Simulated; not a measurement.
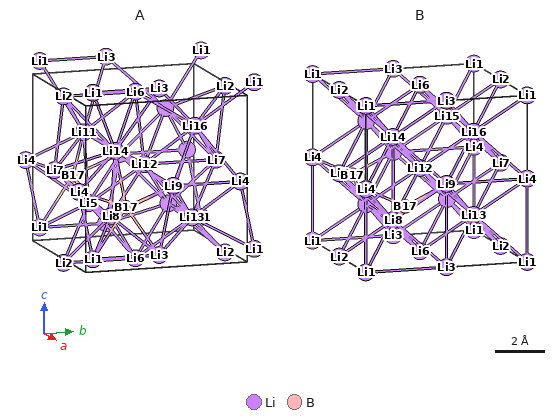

Two geometries of a defect cell of composition Li₁₆B, drawn at one scale. One is the start of a relaxation, the other its converged end. The picture is a ball-and-stick view of the cell of the calculation, seen slightly off an axis.

Computed with DFT PBE, scalar-relativistic, plane waves, PAW. (plane-wave cutoff 420 eV; k-point mesh 3 × 3 × 3; occupations fermi dirac; smearing width 0.15 eV; no spin polarisation; atoms relaxed in a fixed cell; force threshold 0.03 eV/Å; at most 60 steps)

Which one is relaxed?

Structure A is the relaxed one. It is an interstitial B in bcc Li. The run was meant to prepare an end point of a later path (interstitial hop) calculation, from a guessed geometry; whether the relaxed structure still is that end point isn't judged here. The largest moves, 0.61 Å, are those of Li atoms. Largest moves by element: Li 0.61 Å, B 0.05 Å. The cell doesn't change. Among the contacts that change: B–Li 3.185 → 2.535 Å, B–Li 3.163 → 2.534 Å, Li–Li 3.490 → 2.868 Å, B–Li 3.140 → 2.535 Å. Among the angles between lasting bonds that change: Li–Li–Li 70.5° → 92.6°, Li–Li–Li 180.0° → 158.2°, Li–Li–Li 109.5° → 130.1°. After 5 geometry steps the energy has fallen by 0.983 eV per cell of the calculation. Largest force component: 1.1 eV/Å at the start, 0.0018 eV/Å at the end. The run took 33 s on 2 threads of Intel(R) Xeon(R) Platinum 8488C (Sapphire Rapids), with other jobs on the host, peak memory 0.64 GiB.

Limits of the set-up: the periodic images lie only 7.0 Å apart, so the values are limited by the cell's size.
